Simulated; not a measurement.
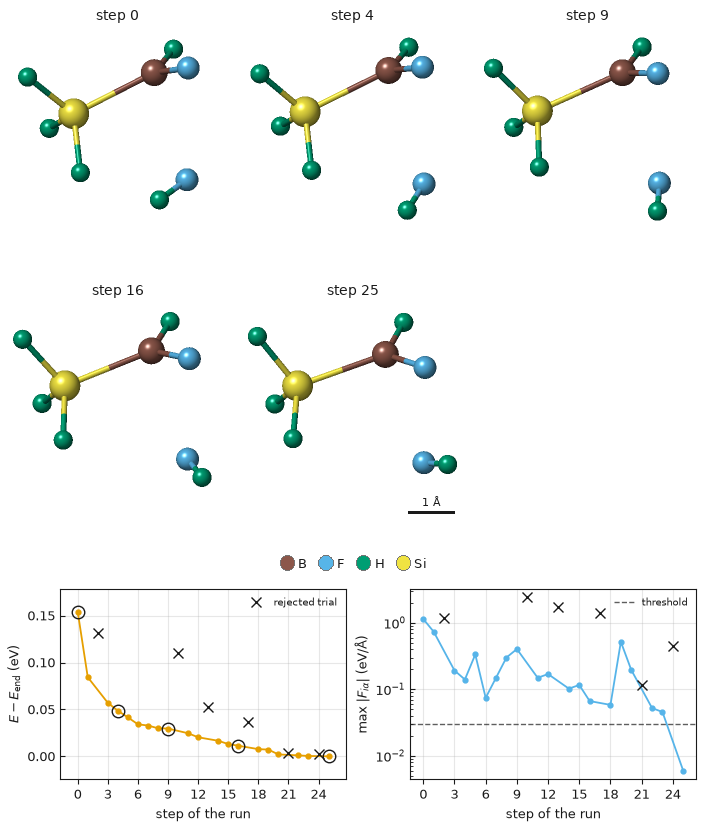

Frames of a relaxation of BSiH$_{5}$F$_{2}$, marked on the history of the run. The picture is a ball-and-stick view, seen face on.

The run was meant to prepare an end point of a later path (reaction) calculation, from a guessed geometry; whether the relaxed structure still is that end point isn't judged here.

Computed with RHF/def2-SVP.

The input:
```yaml
crystal:
  periodic: [false, false, false]
  atoms:
    - { symbol: B, position_ang: [0.064207, 0.455304, -0.357824] }
    - { symbol: F, position_ang: [-0.362703, -0.177844, 2.045612] }
    - { symbol: F, position_ang: [1.186895, -0.23313, -0.474703] }
    - { symbol: H, position_ang: [-0.930053, -0.049118, -0.805787] }
    - { symbol: Si, position_ang: [0.115049, 2.266612, 0.453811] }
    - { symbol: H, position_ang: [0.909501, 2.225847, 1.71728] }
    - { symbol: H, position_ang: [0.753374, 3.276599, -0.429991] }
    - { symbol: H, position_ang: [-1.245718, 2.742977, 0.810107] }
    - { symbol: H, position_ang: [0.141347, 0.475654, 2.433894] }
basis:
  gaussian: { orbitals: def2-SVP }
hamiltonian:
  xc: hf
relax:
  f_tol: 0.03
  max_steps: 50
```

Command:
```bash
dft run input.yaml --threads 1 --pin off --max-ram 2048MiB --backend cpu --events-out ev --progress --plain --runs-dir out
```

Q: Describe the path.

A: After 19 accepted moves (25 points after the start) the energy has fallen by 0.154 eV. The largest force component goes from 1.1 to 0.006 eV/Å. The line search rejected the trial steps at points 2, 10, 13, 17, 21, 24 of the run, counted from 0. The largest move after the best rigid fit is that of H9, 1.19 Å. By element the largest moves are H 1.19 Å, F 0.55 Å, Si 0.26 Å, B 0.17 Å. Some distances before and after: B1–Si5 1.985 → 2.049 Å, Si5–H6 1.493 → 1.485 Å, F2–H9 0.912 → 0.905 Å, B1–F3 1.322 → 1.328 Å. Among the angles between lasting bonds that change: B1–Si5–H7 112.8° → 109.5°, H6–Si5–H8 107.1° → 109.2°. Among other motions, groups turn about B1–Si5 by about 25°. Cost: 39 s on 1 thread of Arm Neoverse V1, on a shared host, peak memory 0.15 GiB. From step 0 to 4: H9 moves most (0.36 Å), energy −0.105 eV. From step 4 to 9: H9 moves most (0.33 Å), energy −0.019 eV. From step 9 to 16: H9 moves most (0.36 Å), energy −0.018 eV. From step 16 to 25: H9 moves most (0.34 Å), energy −0.011 eV.

```json
{"step": "0", "E − E(0), eV": "0.0000", "largest force component, eV/Å": "1.1407", "note": ""}
{"step": "1", "E − E(0), eV": "-0.0696", "largest force component, eV/Å": "0.7355", "note": ""}
{"step": "2", "E − E(0), eV": "-0.0221", "largest force component, eV/Å": "1.1928", "note": "rejected"}
{"step": "3", "E − E(0), eV": "-0.0970", "largest force component, eV/Å": "0.1921", "note": ""}
{"step": "4", "E − E(0), eV": "-0.1054", "largest force component, eV/Å": "0.1407", "note": ""}
{"step": "5", "E − E(0), eV": "-0.1125", "largest force component, eV/Å": "0.3344", "note": ""}
{"step": "6", "E − E(0), eV": "-0.1198", "largest force component, eV/Å": "0.0746", "note": ""}
{"step": "7", "E − E(0), eV": "-0.1211", "largest force component, eV/Å": "0.1500", "note": ""}
{"step": "8", "E − E(0), eV": "-0.1240", "largest force component, eV/Å": "0.3012", "note": ""}
{"step": "9", "E − E(0), eV": "-0.1244", "largest force component, eV/Å": "0.4037", "note": ""}
{"step": "10", "E − E(0), eV": "-0.0436", "largest force component, eV/Å": "2.4102", "note": "rejected"}
{"step": "11", "E − E(0), eV": "-0.1294", "largest force component, eV/Å": "0.1493", "note": ""}
{"step": "12", "E − E(0), eV": "-0.1336", "largest force component, eV/Å": "0.1697", "note": ""}
{"step": "13", "E − E(0), eV": "-0.1009", "largest force component, eV/Å": "1.7368", "note": "rejected"}
{"step": "14", "E − E(0), eV": "-0.1374", "largest force component, eV/Å": "0.1025", "note": ""}
{"step": "15", "E − E(0), eV": "-0.1409", "largest force component, eV/Å": "0.1164", "note": ""}
{"step": "16", "E − E(0), eV": "-0.1427", "largest force component, eV/Å": "0.0667", "note": ""}
{"step": "17", "E − E(0), eV": "-0.1177", "largest force component, eV/Å": "1.4239", "note": "rejected"}
{"step": "18", "E − E(0), eV": "-0.1463", "largest force component, eV/Å": "0.0584", "note": ""}
{"step": "19", "E − E(0), eV": "-0.1468", "largest force component, eV/Å": "0.5183", "note": ""}
{"step": "20", "E − E(0), eV": "-0.1519", "largest force component, eV/Å": "0.1960", "note": ""}
{"step": "21", "E − E(0), eV": "-0.1508", "largest force component, eV/Å": "0.1143", "note": "rejected"}
{"step": "22", "E − E(0), eV": "-0.1529", "largest force component, eV/Å": "0.0524", "note": ""}
{"step": "23", "E − E(0), eV": "-0.1536", "largest force component, eV/Å": "0.0457", "note": ""}
{"step": "24", "E − E(0), eV": "-0.1513", "largest force component, eV/Å": "0.4484", "note": "rejected"}
{"step": "25", "E − E(0), eV": "-0.1540", "largest force component, eV/Å": "0.0060", "note": ""}
```

Limits of the set-up: Hartree-Fock leaves out electron correlation.
